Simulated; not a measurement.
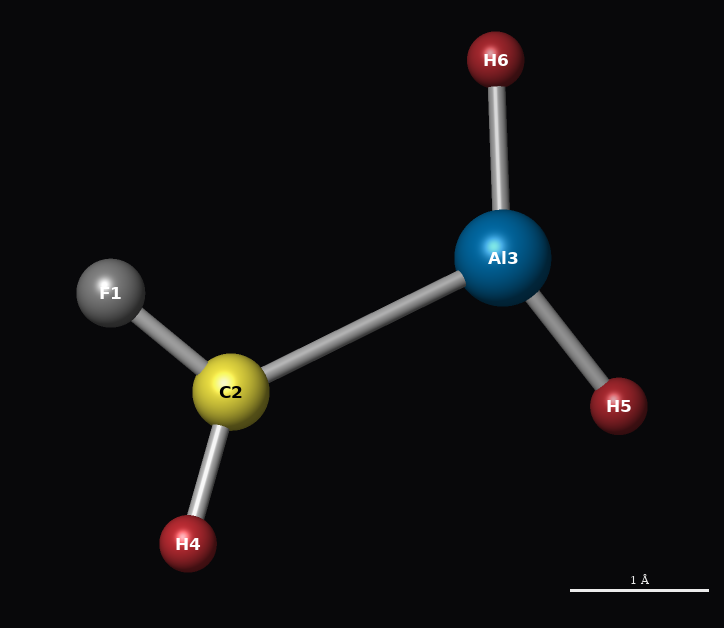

Figure made from data computed with an electronic-structure code.

Numbered structure. The species has charge +1 and is a spin singlet. Geometry: atoms displaced at random (about 0.1 Å) from a stationary point of GFN2-xTB.

Which atoms are bonded, and how long are the bonds?

| bond | length (Å) |
| --- | --- |
| F1–C2 | 1.148 |
| C2–Al3 | 2.293 |
| C2–H4 | 1.175 |
| Al3–H5 | 1.380 |
| Al3–H6 | 1.452 |

The CCSD(T)/def2-TZVPP run behind this (6 atoms in its input) took 33 s of wall time on 4 threads (processor not recorded). The program was a development build.
